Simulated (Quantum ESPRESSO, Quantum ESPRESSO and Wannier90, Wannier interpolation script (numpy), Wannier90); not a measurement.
**2H RuCl2 monolayer: anomalous Hall and Nernst conductivities from Wannier functions**

Wanted: a Wannier model of 2H RuCl2 monolayer with spin–orbit coupling, checked against the run, and its Hall response.

Main program and level: Quantum ESPRESSO and Wannier90; PBE with U = 2 eV on Ru, plane waves, spinors with spin–orbit coupling; Wannier interpolation.

## 1. Starting point

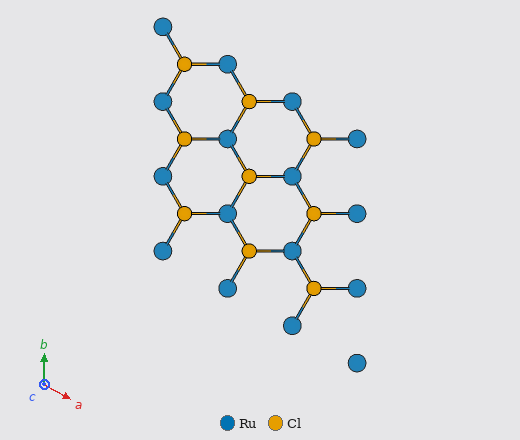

The starting structure, seen from above (ruthenium blue, chlorine orange). 3×3×1 cells are drawn. Bonds to atoms that aren't drawn are left out. Some periodic images of atoms are drawn too.

The cell holds 3 atoms: 1 Ru and 2 Cl. Cell: a = 3.160 Å, b = 3.160 Å, c = 16.210 Å, α = 90.0°, β = 90.0°, γ = 120.0°. own sheet built from covalent radii, 13 A of vacuum; start for a relaxation. Vacuum lies along c.

 

## 2. Coarse relaxation

The built sheet is only a guess, so atoms and in-plane cell are relaxed first, cheaply: no spin–orbit coupling and a coarse mesh. The height of the cell is held.

Input file relax.in:

```
&control
  calculation = 'vc-relax', prefix = 'w', outdir = './tmp', pseudo_dir = './pseudo', forc_conv_thr = 2e-03, etot_conv_thr = 1e-5, nstep = 45
/
&system
  ibrav = 0, nat = 3, ntyp = 2
  ecutwfc = 76
  occupations = 'smearing', smearing = 'fd', degauss = 0.003675
  nspin = 2
  starting_magnetization(1) = 0.188
/
&electrons
  conv_thr = 1e-09, mixing_beta = 0.4, electron_maxstep = 100
/
&ions
/
&cell
  cell_dofree = '2Dxy', press_conv_thr = 2.0
/
CELL_PARAMETERS angstrom
 3.1595200000 0.0000000000 0.0000000000
 -1.5797600000 2.7362250000 0.0000000000
 0.0000000000 0.0000000000 16.2100000000
ATOMIC_SPECIES
 Ru 1.0 Ru.upf
 Cl 1.0 Cl.upf
ATOMIC_POSITIONS crystal
 Ru 0.0000000000 0.0000000000 0.5000000000
 Cl 0.3333333300 0.6666666700 0.5990763000
 Cl 0.3333333300 0.6666666700 0.4009237000
K_POINTS automatic
 6 6 1 0 0 0
HUBBARD ortho-atomic
 U Ru-4d 2.0
```

On the command line:

```console
$ OMP_NUM_THREADS=1 mpirun -n 4 pw.x -nk 4 -in relax.in > relax.out
```

What it wrote:

```text
[excerpt: banner, timings and solver notes left out]
Program PWSCF v.7.5 starts
     bravais-lattice index     =            0
     lattice parameter (alat)  =       5.9706  a.u.
     unit-cell volume          =     945.6981 (a.u.)^3
     number of atoms/cell      =            3
     number of atomic types    =            2
     number of electrons       =        30.00
     number of Kohn-Sham states=           19
[...]
Called by h_psi:
                                        0.00s GPU  (    2497 calls)
     General routines
     Parallel routines
     Hubbard U routines
=------------------------------------------------------------------------------=
   JOB DONE.
=------------------------------------------------------------------------------=
=------------------------------------------------------------------------------=
   JOB DONE.
=------------------------------------------------------------------------------=
[key lines of the parts left out:]
!    total energy              =    -267.66092239 Ry
total magnetization       =     4.00 Bohr mag/cell
the Fermi energy is    -1.0487 ev
convergence has been achieved in  20 iterations
```

Run time: 4.9 min. Hardware: 4 MPI ranks of Arm Neoverse V1, shared host.

Over 11 geometries the lattice constant goes from 3.160 to 3.477 Å and the thickness between the outer atoms from 3.21 to 3.30 Å; the total force ends at 0.0045 eV/Å.

## 3. Relaxation

A finer mesh and a tighter force limit carry the relaxation on; a new start also renews the basis for the changed cell.

Input file relax.in:

```
&control
  calculation = 'vc-relax', prefix = 'w', outdir = './tmp', pseudo_dir = './pseudo', forc_conv_thr = 4e-04, etot_conv_thr = 1e-5, nstep = 45
/
&system
  ibrav = 0, nat = 3, ntyp = 2
  ecutwfc = 76
  occupations = 'smearing', smearing = 'fd', degauss = 0.003675
  nspin = 2
  starting_magnetization(1) = 0.188
/
&electrons
  conv_thr = 1e-09, mixing_beta = 0.4, electron_maxstep = 100
/
&ions
/
&cell
  cell_dofree = '2Dxy', press_conv_thr = 0.5
/
CELL_PARAMETERS angstrom
 3.4773188467 0.0000000000 0.0000000000
 -1.7386594233 3.0114464583 0.0000000000
 0.0000000000 0.0000000000 16.2100000000
ATOMIC_SPECIES
 Ru 1.0 Ru.upf
 Cl 1.0 Cl.upf
ATOMIC_POSITIONS crystal
 Ru -0.0000000000 0.0000000000 0.5000000000
 Cl 0.3333333333 0.6666666667 0.6018709677
 Cl 0.3333333333 0.6666666667 0.3981290323
K_POINTS automatic
 7 7 1 0 0 0
HUBBARD ortho-atomic
 U Ru-4d 2.0
```

What it wrote:

```text
[excerpt: banner, timings and solver notes left out]
[banner, memory and clock lines left out]
     bravais-lattice index     =            0
     lattice parameter (alat)  =       6.5712  a.u.
     unit-cell volume          =    1145.5110 (a.u.)^3
     number of atoms/cell      =            3
     number of atomic types    =            2
     number of electrons       =        30.00
[...]
total   stress  (Ry/bohr**3)                   (kbar)     P=        0.13
   0.00000379  -0.00000000   0.00000000            0.56       -0.00        0.00
  -0.00000000   0.00000379   0.00000000           -0.00        0.56        0.00
   0.00000000   0.00000000  -0.00000483            0.00        0.00       -0.71
     XML data file, charge density, pseudopotentials, collected wavefunctions
                                        0.00s GPU  (    2238 calls)
     Hubbard U routines
     Hubbard U routines
[key lines of the parts left out:]
!    total energy              =    -267.66264690 Ry
total magnetization       =     4.00 Bohr mag/cell
the Fermi energy is    -1.2996 ev
convergence has been achieved in  17 iterations
```

Wall time 5.6 min (4 MPI ranks).

Over 12 geometries the lattice constant goes from 3.477 to 3.549 Å and the thickness between the outer atoms from 3.30 to 3.25 Å; the total force ends at 3.0e-4 eV/Å.

## 4. The state with spin–orbit coupling

Without spin–orbit coupling the anomalous Hall conductivity of a collinear magnet vanishes, so the run uses two-component states. It also sets the energy scale for the windows of the Wannier step. With the coupling on, the direction of the moments lowers the symmetry and decides which components may be finite.

Starting order: parallel moments, majority spin along (0.00, 0.00, 1.00).

Input file scf.in:

```
&control
  calculation = 'scf', prefix = 'w', outdir = './tmp', pseudo_dir = './pseudo'
/
&system
  ibrav = 0, nat = 3, ntyp = 2
  ecutwfc = 71
  occupations = 'smearing', smearing = 'fd', degauss = 0.003675
  nbnd = 39
  noncolin = .true., lspinorb = .true.
  starting_magnetization(1) = 0.188, angle1(1) = 0.0000, angle2(1) = 0.0000
/
&electrons
  conv_thr = 1e-09, mixing_beta = 0.4, mixing_mode = 'plain', electron_maxstep = 100
/
CELL_PARAMETERS angstrom
 3.54942906 0.00000000 0.00000000
 -1.77471453 3.07389573 0.00000000
 0.00000000 0.00000000 16.21000000
ATOMIC_SPECIES
 Ru 1.0 Ru.upf
 Cl 1.0 Cl.upf
ATOMIC_POSITIONS crystal
 Ru 0.00000000 0.00000000 0.50000000
 Cl 0.33333333 0.66666667 0.60027014
 Cl 0.33333333 0.66666667 0.39972986
K_POINTS automatic
 7 7 1 0 0 0
HUBBARD ortho-atomic
 U Ru-4d 2.0
```

On the command line:

```console
$ OMP_NUM_THREADS=1 mpirun -n 4 pw.x -nk 4 -in scf.in > scf.out
```

What it wrote:

```text
[excerpt: banner, timings and solver notes left out]
[banner, memory and clock lines left out]
     bravais-lattice index     =            0
     lattice parameter (alat)  =       6.7074  a.u.
     unit-cell volume          =    1193.5133 (a.u.)^3
     number of atoms/cell      =            3
     number of atomic types    =            2
     number of electrons       =        30.00
     number of Kohn-Sham states=           39
     kinetic-energy cutoff     =      71.0000  Ry
     charge density cutoff     =     284.0000  Ry
     scf convergence threshold =      1.0E-09
     mixing beta               =       0.4000
     number of iterations used =            8  plain     mixing
     Exchange-correlation= PBE
                           (   1   4   3   4   0   0   0)
     Noncollinear calculation with spin-orbit
     Hubbard projectors: ortho-atomic
     Hubbard parameters of DFT+U (Dudarev formulation) in eV:
     U(Ru-4d) =  2.0000
     Internal variables: lda_plus_u =T, lda_plus_u_kind = 0
     Internal variables: orbital_resolved =F, hub_pot_fix =F, apply_U = F
     celldm(1)=   6.707449  celldm(2)=   0.000000  celldm(3)=   0.000000
     celldm(4)=   0.000000  celldm(5)=   0.000000  celldm(6)=   0.000000
     crystal axes: (cart. coord. in units of alat)
               a(1) = (   1.000000   0.000000   0.000000 )
               a(2) = (  -0.500000   0.866025   0.000000 )
               a(3) = (   0.000000   0.000000   4.566932 )
     reciprocal axes: (cart. coord. in units 2 pi/alat)
               b(1) = (  1.000000  0.577350 -0.000000 )
               b(2) = (  0.000000  1.154701  0.000000 )
               b(3) = (  0.000000 -0.000000  0.218965 )
     PseudoPot. # 1 for Ru read from file:
     ./pseudo/Ru.upf
     Pseudo is Norm-conserving + core correction, Zval = 16.0
     Generated using ONCVPSP code by D. R. Hamann
     PseudoPot. # 2 for Cl read from file:
     ./pseudo/Cl.upf
     Pseudo is Norm-conserving + core correction, Zval =  7.0
     Generated using ONCVPSP code by D. R. Hamann
     atomic species   valence    mass     pseudopotential
     Ru               16.00     1.00000     Ru( 1.00)
     Cl                7.00     1.00000     Cl( 1.00)
     12 Sym. Ops. (no inversion) found
   Cartesian axes
     site n.     atom                  positions (alat units)
         1        Ru     tau(   1) = (   0.0000000   0.0000000   2.2834658  )
[... cut ...]
          k =-0.1429 0.2474 0.0000 ( 12041 PWs)   bands (ev):
   -75.1170 -72.6841 -47.1160 -46.0514 -44.3513 -42.6432 -41.9693 -41.6607
   -16.7493 -16.3977 -16.3800 -15.9879  -6.8343  -6.3462  -6.0339  -5.9593
    -5.8252  -5.5779  -5.2214  -4.5689  -4.4545  -4.1592  -4.1221  -4.0218
    -3.6742  -2.8824  -2.6762  -2.6425  -2.2057  -1.8859  -0.3500  -0.1462
     0.4998   0.7764   2.9873   3.7449   5.2277   5.4105   5.4579
          k =-0.1429 0.4124 0.0000 ( 12072 PWs)   bands (ev):
   -75.1162 -72.6830 -47.1228 -46.0529 -44.3607 -42.6480 -41.9683 -41.6725
   -16.5413 -16.2817 -16.1673 -15.8496  -6.9121  -6.5519  -6.1904  -5.9062
    -5.8586  -5.5768  -5.2139  -5.1480  -4.7477  -4.4980  -4.4484  -4.2578
    -3.7901  -3.2973  -2.8208  -2.3222  -2.1103  -1.6862  -0.4110  -0.0793
     0.7845   1.0618   3.5792   4.4603   5.1713   5.6851   6.4201
          k =-0.1429 0.5774 0.0000 ( 12107 PWs)   bands (ev):
   -75.1160 -72.6826 -47.1259 -46.0535 -44.3650 -42.6502 -41.9678 -41.6777
   -16.4459 -16.2339 -16.0600 -15.7858  -6.9138  -6.7875  -6.2884  -6.1339
    -5.8634  -5.4928  -5.4212  -4.8933  -4.7421  -4.7419  -4.5222  -4.3561
    -3.8611  -3.3567  -3.0165  -2.0842  -1.8838  -1.7104  -0.5511   0.0614
     1.0217   1.0840   3.5398   4.3495   4.7768   5.4726   6.8762
          k =-0.2857 0.4949 0.0000 ( 12091 PWs)   bands (ev):
   -75.1156 -72.6826 -47.1270 -46.0535 -44.3658 -42.6502 -41.9678 -41.6795
   -16.4286 -16.2203 -16.0332 -15.7701  -6.9802  -6.5586  -6.2307  -5.8173
    -5.6043  -5.4965  -5.4154  -5.3936  -4.9404  -4.8876  -4.8193  -4.6884
    -3.8833  -3.3993  -2.7618  -2.0810  -1.8045  -1.6722  -0.8220   0.2109
     0.9463   1.1662   3.8925   4.6751   4.7597   5.5168   6.9715
     the Fermi energy is    -1.2978 ev
!    total energy              =    -267.65057089 Ry
     estimated scf accuracy    <          9.7E-10 Ry
     smearing contrib. (-TS)   =      -0.00001245 Ry
     internal energy E=F+TS    =    -267.65055844 Ry
     The total energy is F=E-TS. E is the sum of the following terms:
     one-electron contribution =    -904.14259696 Ry
     hartree contribution      =     453.60703500 Ry
     xc contribution           =     -51.99474687 Ry
     ewald contribution        =     234.81528299 Ry
     Hubbard energy            =       0.06446740 Ry
     total magnetization       =     0.00    -0.00     3.94 Bohr mag/cell
     absolute magnetization    =     3.95 Bohr mag/cell
     convergence has been achieved in  18 iterations
     XML data file, charge density, pseudopotentials, collected wavefunctions
                                        0.00s GPU  (     236 calls)
     Hubbard U routines
Note: The following floating-point exceptions are signalling: IEEE_UNDERFLOW_FLAG
Note: The following floating-point exceptions are signalling: IEEE_UNDERFLOW_FLAG
Note: The following floating-point exceptions are signalling: IEEE_UNDERFLOW_FLAG
Note: The following floating-point exceptions are signalling: IEEE_UNDERFLOW_FLAG
Note: The following floating-point exceptions are signalling: IEEE_UNDERFLOW_FLAG
Note: The following floating-point exceptions are signalling: IEEE_UNDERFLOW_FLAG
Note: The following floating-point exceptions are signalling: IEEE_UNDERFLOW_FLAG
```

Run time: 2.1 min. Hardware: 4 MPI ranks.

This step gave:

| Item | Value |
| --- | --- |
| Fermi energy | -1.298 eV |
| magnetization | 0, 0, 3.94 μB |
| absolute magnetization | 3.95 μB |

Spin moment in the sphere by atom:

| atom | x (μB) | y (μB) | z (μB) | size |
| --- | --- | --- | --- | --- |
| Ru1 | 0.00 | 0.00 | 2.98 | 2.98 |
| Cl2 | 0.00 | 0.00 | 0.27 | 0.27 |
| Cl3 | 0.00 | 0.00 | 0.27 | 0.27 |

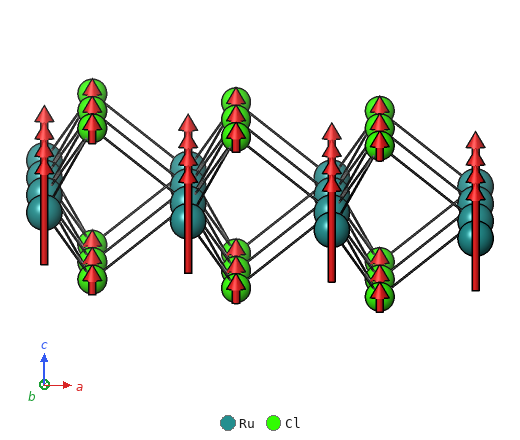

Spin moment in the sphere as arrows, the longest 2.98 μB. Each arrow also spans its atom, so small moments look longer than they are. Bonds to atoms that aren't drawn are left out. 3×3×1 cells are drawn. Some periodic images of atoms are drawn too.

The run ends ferromagnetic, in the typed pattern.

## 5. States along a path

A path that lies mostly off the mesh serves as the test of the interpolation.

Input file bands.in:

```
&control
  calculation = 'bands', prefix = 'w', outdir = './tmp', pseudo_dir = './pseudo', verbosity = 'low'
/
&system
  ibrav = 0, nat = 3, ntyp = 2
  ecutwfc = 71
  occupations = 'smearing', smearing = 'fd', degauss = 0.003675
  nbnd = 39
  noncolin = .true., lspinorb = .true.
  starting_magnetization(1) = 0.188, angle1(1) = 0.0000, angle2(1) = 0.0000
/
&electrons
  conv_thr = 1e-09, mixing_beta = 0.4, mixing_mode = 'plain', electron_maxstep = 100, diago_full_acc = .true.
/
CELL_PARAMETERS angstrom
 3.54942906 0.00000000 0.00000000
 -1.77471453 3.07389573 0.00000000
 0.00000000 0.00000000 16.21000000
ATOMIC_SPECIES
 Ru 1.0 Ru.upf
 Cl 1.0 Cl.upf
ATOMIC_POSITIONS crystal
 Ru 0.00000000 0.00000000 0.50000000
 Cl 0.33333333 0.66666667 0.60027014
 Cl 0.33333333 0.66666667 0.39972986
K_POINTS crystal_b
4
 0.00000000 0.00000000 0.00000000 10
 0.50000000 0.00000000 0.00000000 10
 0.33333333 0.33333333 0.00000000 10
 0.00000000 0.00000000 0.00000000 10
HUBBARD ortho-atomic
 U Ru-4d 2.0
```

On the command line:

```console
$ OMP_NUM_THREADS=1 mpirun -n 4 pw.x -nk 4 -in bands.in > bands.out
```

What it wrote:

```text
[excerpt: banner, timings and solver notes left out]
[banner, memory and clock lines left out]
     bravais-lattice index     =            0
     lattice parameter (alat)  =       6.7074  a.u.
     unit-cell volume          =    1193.5133 (a.u.)^3
     number of atoms/cell      =            3
     number of atomic types    =            2
     number of electrons       =        30.00
     number of Kohn-Sham states=           39
     kinetic-energy cutoff     =      71.0000  Ry
     charge density cutoff     =     284.0000  Ry
     Exchange-correlation= PBE
[...]
0.2638   0.4241   1.6083   2.2306   4.4061   4.5516   4.5537
          k = 0.0000 0.0000 0.0000 ( 12005 PWs)   bands (ev):
   -75.1185 -72.6856 -47.1072 -46.0496 -44.3387 -42.6366 -41.9708 -41.6455
   -17.0068 -16.6717 -16.4941 -16.1592  -7.1213  -6.4856  -6.2251  -6.0663
    -5.4629  -5.3599  -4.1433  -4.0721  -4.0201  -3.8264  -3.7349  -3.4944
    -3.4916  -2.4139  -2.3469  -2.3364  -2.2844  -2.0705  -0.2616  -0.0418
     0.2589   0.4016   1.4824   2.0997   4.3157   4.4655   4.5056
     XML data file, pseudopotentials, collected wavefunctions
                                        0.00s GPU  (     555 calls)
     Hubbard U routines
     Hubbard U routines
```

Wall time 2.5 min (4 MPI ranks).

## 6. Non-self-consistent run

This interface needs every point of a uniform mesh, without symmetry, and many empty states for the outer window.

Input file nscf.in:

```
&control
  calculation = 'nscf', prefix = 'w', outdir = './tmp', pseudo_dir = './pseudo', verbosity = 'low'
/
&system
  ibrav = 0, nat = 3, ntyp = 2
  ecutwfc = 71
  occupations = 'smearing', smearing = 'fd', degauss = 0.003675
  nbnd = 102
  noncolin = .true., lspinorb = .true.
  starting_magnetization(1) = 0.188, angle1(1) = 0.0000, angle2(1) = 0.0000
  nosym = .true., noinv = .true.
/
&electrons
  conv_thr = 1e-09, mixing_beta = 0.4, mixing_mode = 'plain', electron_maxstep = 100, diago_full_acc = .true.
/
CELL_PARAMETERS angstrom
 3.54942906 0.00000000 0.00000000
 -1.77471453 3.07389573 0.00000000
 0.00000000 0.00000000 16.21000000
ATOMIC_SPECIES
 Ru 1.0 Ru.upf
 Cl 1.0 Cl.upf
ATOMIC_POSITIONS crystal
 Ru 0.00000000 0.00000000 0.50000000
 Cl 0.33333333 0.66666667 0.60027014
 Cl 0.33333333 0.66666667 0.39972986
K_POINTS crystal
25
 0.0000000000 0.0000000000 0.0000000000 0.04000000
 0.0000000000 0.2000000000 0.0000000000 0.04000000
 0.0000000000 0.4000000000 0.0000000000 0.04000000
 ... (the rest of the uniform mesh)
HUBBARD ortho-atomic
 U Ru-4d 2.0
```

On the command line:

```console
$ OMP_NUM_THREADS=1 mpirun -n 4 pw.x -nk 4 -in nscf.in > nscf.out
```

What it wrote:

```text
[excerpt: banner, timings and solver notes left out]
[banner, memory and clock lines left out]
     bravais-lattice index     =            0
     lattice parameter (alat)  =       6.7074  a.u.
     unit-cell volume          =    1193.5133 (a.u.)^3
     number of atoms/cell      =            3
     number of atomic types    =            2
     number of electrons       =        30.00
     number of Kohn-Sham states=          102
     kinetic-energy cutoff     =      71.0000  Ry
     charge density cutoff     =     284.0000  Ry
[...]
12.9348  13.0238  13.1994  13.3401  13.3839  13.5308  13.7225  13.8898
    14.2853  14.3793  14.4291  14.4911  14.4951  14.6879  14.7648  14.8974
    15.8494  16.1857  16.2674  16.5165  16.6528  16.7380  16.7626  16.8791
    17.4087  17.5288  17.7365  17.7401  17.7409  17.9618  19.1907  19.4466
    19.6677  19.6855  19.9070  19.9538  20.0826  20.2490
     the Fermi energy is    -1.2719 ev
     (compare with:    -1.2978 eV, computed in scf)
     XML data file, pseudopotentials, collected wavefunctions
                                        0.00s GPU  (     570 calls)
     Hubbard U routines
     Hubbard U routines
```

The job ended after 9.3 min (4 MPI ranks; 37 min of CPU time).

## 7. The interface to Wannier90

Overlaps between neighbouring points give spreads and the position operator; the spin matrices serve the spin current.

Input file pw2wan.in:

```
&inputpp
  outdir = './tmp', prefix = 'w', seedname = 'w'
  write_mmn = .true., write_amn = .true., write_spn = .true., spn_formatted = .true.
/
```

On the command line:

```console
$ OMP_NUM_THREADS=1 mpirun -n 4 pw2wannier90.x -in pw2wan.in > pw2wannier90.out
```

What it wrote:

```text
[excerpt: banner, timings and solver notes left out]
[banner, memory and clock lines left out]
     Reading nscf_save data
     ./tmp/w.save/
     IMPORTANT: XC functional enforced from input :
     Exchange-correlation= PBE
                           (   1   4   3   4   0   0   0)
     Any further DFT definition will be discarded
     Please, verify this is what you really want
     Reading collected, re-writing distributed wavefunctions
      Spin CASE ( non-collinear )
  Wannier mode is: standalone
  -----------------
  *** Reading nnkp
  -----------------
[...]
0.000000    0.000000    2.283466  2  1  1    1.000000
[... cut ...]
  *** Compute  A projections
  Number of local k points =       25
  AMN calculated
  ---------------
  *** Compute  M
  ---------------
  Number of local k points =       25
  MMN calculated
  ------------------
  *** Compute  Spin
  ------------------
  Number of local k points =       25
  SPIN calculated
  *** Orbital terms are not computed
  *** SHC terms are not computed
  ----------------
  *** Write bands
  ----------------
  *** Plot info is not printed
  *** Parity info is not printed
  ------------
  *** Stop pp
  ------------
     Internal routines:
     Internal routines:
```

Elapsed: 55 s, on 4 MPI ranks.

(Continued in part 2 of 3.)

[Logs and program files are shortened in this print: banners, set-up blocks, solver, clock and traceback lines can be left out without a mark of their own.]

[Logs are printed without paths, hosts, clocks, repeated set-up lines and the standing remarks that a program may print on its own settings, such as how far it seeks lower states.]

[Hosts, paths, dates, database ids (printed as entryN), source tags and the programs' standing remarks are cut or masked in the printed files.]

[Where a cell is said to come from a database of computed structures, the database is the Materials Project.]

[Lattice constants of own cells that a recipe calls measured were typed without a cited source.]
